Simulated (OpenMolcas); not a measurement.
# One shape, several levels: singlet BH3O

Wanted: a comparison of 6 runs (HF/STO-3G, B2PLYP/STO-3G, M06-2X/STO-3G, PBE0/STO-3G, SVWN5/STO-3G, CCSD(T)/STO-3G) of singlet BH3O. 

The calculation is run with OpenMolcas 26.06.

1 further run of the same task is left out (set aside as unsound or not needed).

### 1 The system as given

The species is BH3O (5 atoms), meant as a singlet with charge 0. As SMILES of the parent species, `[BH2-]O`. Geometry: relaxed at GFN2-xTB. That shape belongs to the parent species and isn't relaxed for this state.

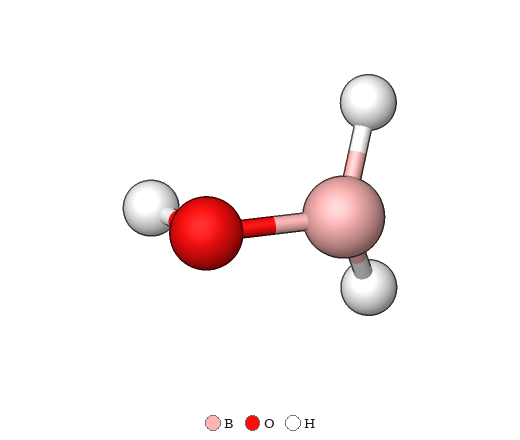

The structure, seen from a chosen angle (boron pink, oxygen red, hydrogen white).

### 2 A single-point energy at HF/STO-3G (run 1)

mol.xyz reads:

```xyz
5

B     -0.558550    -0.234200     0.180320
O      0.255120     1.054670     0.280220
H      0.033680    -1.207330     0.735040
H     -0.823360    -0.530130    -1.022660
H      1.093110     0.916990    -0.172930
```

mol.inp reads:

```
* BH3O Hartree-Fock

&gateway
  baslib=$CurrDir
  coord=mol.xyz
  basis=STO-3G
  group=NoSym

&seward

&scf
  thresholds=1e-10 1e-07 1e-07 1e-05
  prorbitals=1 1
```

The basis set STO-3G is read from a file made from the Basis Set Exchange's data (not shown).

Launch:

```
$ export MOLCAS_MEM=1860
$ pymolcas mol.inp > mol.log
```

What it wrote:

```text
--- Start Module: gateway ---
[...]
--- Stop Module: gateway /rc=_RC_ALL_IS_WELL_ ---
--- Start Module: seward ---
[...]
      Basis functions           13
--- Stop Module: seward /rc=_RC_ALL_IS_WELL_ ---
--- Start Module: scf ---
[...]
       Convergence after  11 Iterations
[...]
::    Total SCF energy                                -99.8779493519
[...]
      Total spin, S                                     0.0000000000
[...]
      Total electronic charge=   16.000000
      Total            charge=   -0.000000
[...]
      Dipole Moment (debye):
      Origin of the operator (angstrom)=   -0.0587    0.4484    0.1999
                   X= -3.6726E-01               Y= -7.1086E-01               Z= -8.3475E-02           Total=  8.0447E-01
      Quadrupole Moment (debye*angstrom):
[...]
--- Stop Module: scf /rc=_RC_ALL_IS_WELL_ ---
[...]
```

Wall time 1.4 s (1 thread of Arm Neoverse V2, shared host); peak memory 0.37 GiB.

### 3 The energy at B2PLYP/STO-3G (run 2)

mol.xyz is that of step 2.

mol.inp reads:

```
>>> EXPORT MOLCAS_PRINT=2

&GATEWAY
 BasLib=$CurrDir
 Coord=mol.xyz
 Basis=STO-3G
 Group=NoSym

&SEWARD
 GridInput
 Grid=UltraFine
 End of Grid

&SCF
 KSDFT=B2PLYP_SCF
 Thresholds=1e-10 1e-07 1e-07 1e-05
 PrOrbitals=1 1

&MBPT2
 Frozen=2
```

The basis set STO-3G is read from a file made from the Basis Set Exchange's data (not shown).

Launch:

```
$ export MOLCAS_MEM=1860
$ pymolcas mol.inp > mol.log
```

What it wrote:

```text
--- Start Module: gateway ---
[...]
--- Stop Module: gateway /rc=_RC_ALL_IS_WELL_ ---
[...]
      Basis functions           13
[...]
--- Start Module: scf ---
[...]
       Convergence after  12 Iterations
[...]
::    Total KS-DFT energy                            -100.2455779087
[...]
      Total spin, S                                     0.0000000000
[...]
      Total electronic charge=   16.000000
      Total            charge=   -0.000000
[...]
      Dipole Moment (debye):
      Origin of the operator (angstrom)=   -0.0587    0.4484    0.1999
                   X= -1.1738E-01               Y= -4.8110E-01               Z= -1.1677E-01           Total=  5.0879E-01
      Quadrupole Moment (debye*angstrom):
[...]
--- Stop Module: scf /rc=_RC_ALL_IS_WELL_ ---
[...]
--- Start Module: mbpt2 ---
[...]
 ###    WARNING: MP2 implementation intended for RHF references only         ###
 ###############################################################################
MBPT2 WARNING: Reference function according to RunFile:KS-DFT
I'll assume you know what you're doing and continue
WARNING!
Default frozen orbitals as non valence orbitals is overwritten by user input.
Default values:   2
[...]
       Reference weight ( Cref**2 )         =        0.94253
::    Total MBPT2 energy                             -100.3497977943
[...]
      Total MBPT2 calculations                           0.03      0.03
--- Stop Module: mbpt2 /rc=_RC_ALL_IS_WELL_ ---
[...]
```

Run time: 3.6 s. Hardware: 1 thread of Arm Neoverse V2, shared host; peak memory 0.37 GiB.

Run 3 isn't shown in full; the table further down has it.

### 4 A single-point energy at PBE0/STO-3G (run 4)

mol.xyz is that of step 3.

mol.input reads:

```
* BH3O Kohn-Sham DFT

&GATEWAY
 BASLIB = $CurrDir
 COORD = mol.xyz
 BASIS = STO-3G
 GROUP = NoSym

&SEWARD
 GRIDINPUT
 Grid=UltraFine
 End of Grid

&SCF
 KSDFT = PBE0
 THRESHOLDS = 1e-10 1e-07 1e-07 1e-05
 PRORBITALS = 1 1
```

The basis set STO-3G is read from a file made from the Basis Set Exchange's data (not shown).

Launch:

```
$ export MOLCAS_MEM=1860
$ pymolcas mol.input > mol.log
```

What it wrote:

```text
--- Start Module: gateway ---
[...]
--- Stop Module: gateway /rc=_RC_ALL_IS_WELL_ ---
--- Start Module: seward ---
[...]
      Basis functions           13
--- Stop Module: seward /rc=_RC_ALL_IS_WELL_ ---
--- Start Module: scf ---
[...]
       Convergence after  13 Iterations
[...]
::    Total KS-DFT energy                            -100.3182589677
[...]
      Total spin, S                                     0.0000000000
[...]
      Total electronic charge=   16.000000
      Total            charge=   -0.000000
[...]
      Dipole Moment (debye):
      Origin of the operator (angstrom)=   -0.0587    0.4484    0.1999
                   X=  1.0504E-01               Y= -2.7421E-01               Z= -1.4545E-01           Total=  3.2769E-01
      Quadrupole Moment (debye*angstrom):
[...]
--- Stop Module: scf /rc=_RC_ALL_IS_WELL_ ---
[...]
```

Wall time 3.9 s (1 thread of Arm Neoverse V2, shared host); peak memory 0.37 GiB.

Run 5 isn't shown in full; the table further down has it.

### 5 A single-point energy at CCSD(T)/STO-3G (run 6)

mol.xyz is that of step 4.

mol.input reads:

```
&GATEWAY
 BasLib
 $CurrDir
 Coord
 mol.xyz
 Basis
 STO-3G
 Group
 NoSym

&SEWARD

&SCF
 Thresholds
 1e-10 1e-07 1e-07 1e-05
 PrOrbitals
 1 1

&RASSCF
 FileOrb
 $Project.ScfOrb
 Spin
 1
 Nactel
 0 0 0
 Inactive
 8
 Ras2
 0
 OutOrbitals
 Canonical
 OrbListing
 Nothing

&MOTRA
 JobIph
 Frozen
 2

&CCSDT
 CCT
 Triples
 2
 Iterations
 80
 Accuracy
 1e-08
 Extrapolation
 5 4
```

The basis set STO-3G is read from a file made from the Basis Set Exchange's data (not shown).

Launch:

```
$ export MOLCAS_MEM=1860
$ pymolcas mol.input > mol.log
```

What it wrote:

```text
--- Start Module: gateway ---
[...]
--- Stop Module: gateway /rc=_RC_ALL_IS_WELL_ ---
[...]
      Basis functions           13
[...]
       Convergence after  11 Iterations
[...]
::    Total SCF energy                                -99.8779493519
[...]
      Total spin, S                                     0.0000000000
[...]
      Number of active orbitals                  0
[...]
      Spin quantum number                      0.0
[...]
      Active orbitals                            0
[...]
      Number of CSFs                             1
[...]
      Number of root(s) required                 1
[...]
      Convergence after  4 iterations
[...]
      Natural orbitals and occupation numbers for root  1
      ************************************************************************************************************************
      *                                                    Final results                                                     *
      ************************************************************************************************************************
[...]
::    RASSCF root number  1 Total energy:    -99.87794935
[...]
      Total electronic charge=   16.000000
      Total            charge=   -0.000000
[...]
      Dipole Moment (debye):
      Origin of the operator (angstrom)=   -0.0587    0.4484    0.1999
                   X= -3.6726E-01               Y= -7.1086E-01               Z= -8.3475E-02           Total=  8.0447E-01
      Quadrupole Moment (debye*angstrom):
[...]
--- Start Module: motra ---
[...]
      *** WARNING: Default frozen orbitals is overwritten by user input.
      *** Default values:   2
[...]
--- Stop Module: motra /rc=_RC_ALL_IS_WELL_ ---
--- Start Module: ccsdt ---
[...]
      Convergence after                    20  Iterations
      Total energy (diff) :     -99.98137841      -0.00000001
[...]
 METHOD                       : CCSD+T(CCSD)+<T3(1)WT1> = CCSD(T)
[...]
       CCSD     =       -99.9813784060444
[...]
--- Stop Module: ccsdt /rc=_RC_ALL_IS_WELL_ ---
[...]
```

Run time: 1.9 s. Hardware: 1 thread of Arm Neoverse V2, shared host; peak memory 0.37 GiB.

### 6 Overview of the runs

| run | level | frozen core orbitals | integration grid | energy (Eh) | dipole moment (D) of the reference | HOMO energy (eV) | LUMO energy (eV) | wall time |
| --- | --- | --- | --- | --- | --- | --- | --- | --- |
| 1 | HF/STO-3G | – | – | -99.877949 | 0.80 | -8.78 | 5.14 | 1.4 s |
| 2 | B2PLYP/STO-3G | 2 | UltraFine | -100.273717 | 0.51 | -5.74 | 2.04 | 3.6 s |
| 3 | M06-2X/STO-3G | – | UltraFine | -100.423638 | 0.42 | -5.69 | 1.41 | 4.5 s |
| 4 | PBE0/STO-3G | – | UltraFine | -100.318259 | 0.33 | -3.86 | 0.32 | 3.9 s |
| 5 | SVWN5/STO-3G | – | UltraFine | -99.557486 | 0.49 | -1.85 | -0.84 | 3.6 s |
| 6 | CCSD(T)/STO-3G | 2 | – | -99.983404 | 0.80 | -8.78 | 5.14 | 1.9 s |

### 7 What came out

| quantity | value |
| --- | --- |
| run 6: total energy | -99.98340 Eh |
| run 6: dipole moment (mean-field density) | 0.80 D |
| run 6: HOMO energy (Hartree–Fock orbitals) | -8.78 eV |
| run 6: LUMO energy (Hartree–Fock orbitals) | 5.14 eV |
| run 6: HOMO–LUMO gap (Hartree–Fock orbitals) | 13.93 eV |
| run 6: correlation energy (2 core orbitals frozen) | -105.5 mEh |
| run 6: (T) correction | -2.03 mEh |

**Reading.** Over runs 1, 2, 3, 4, 5 the dipole moment (its size) runs from 0.33 D (PBE0/STO-3G) to 0.80 D (HF/STO-3G). Over runs 1, 2, 3, 4, 5 the HOMO–LUMO gap runs from 1.01 eV (SVWN5/STO-3G) to 13.93 eV (HF/STO-3G). Exact exchange widens orbital gaps. For B2PLYP the log adds the whole second-order term; the table takes 0.27 of it, as the functional is defined. Totals of different functionals can't be ranked against each other. In runs 1, 2, 3, 4, 5, 6 the basis is minimal, so the values are rough. All runs together took 19 s, the longest 4.5 s.
